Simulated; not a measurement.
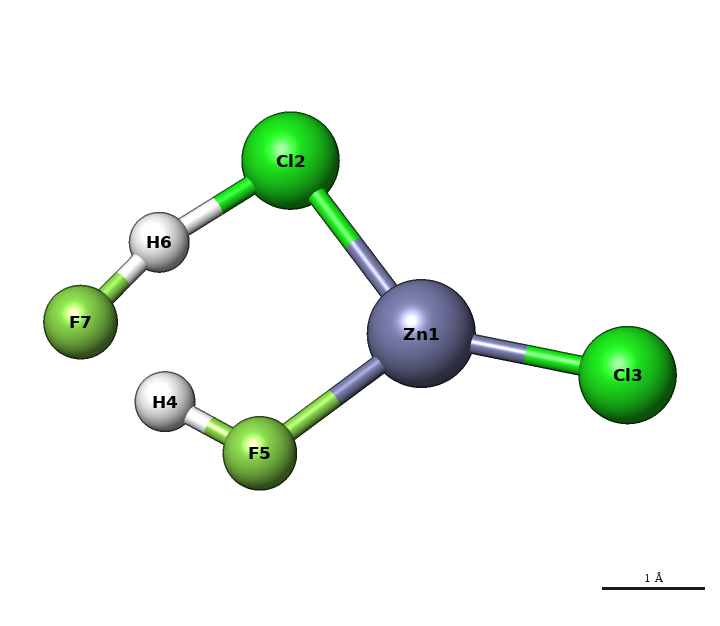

Source: calculation with the program.

The view is orthographic, and the bar gives the scale. Geometry: start.

Write Cartesian coordinates in Å in the frame of the picture: x to the right, y up, z towards the viewer, origin at the mean of the atomic positions.

```xyz
7
Cl2F2H2Zn
Zn   1.33  -0.07   0.10
Cl   0.04   1.64  -0.86
Cl   3.36  -0.47   0.50
H   -1.20  -0.74   0.29
F   -0.26  -1.25   0.57
H   -1.25   0.83  -0.49
F   -2.03   0.05  -0.12
```

Timing: the PBE0-D4/def2-SVP run behind this (7 atoms in its input) took 25 s (wall time) on 8 threads of Arm Neoverse V1. The host was shared, so the time is rough. The program was a development build.
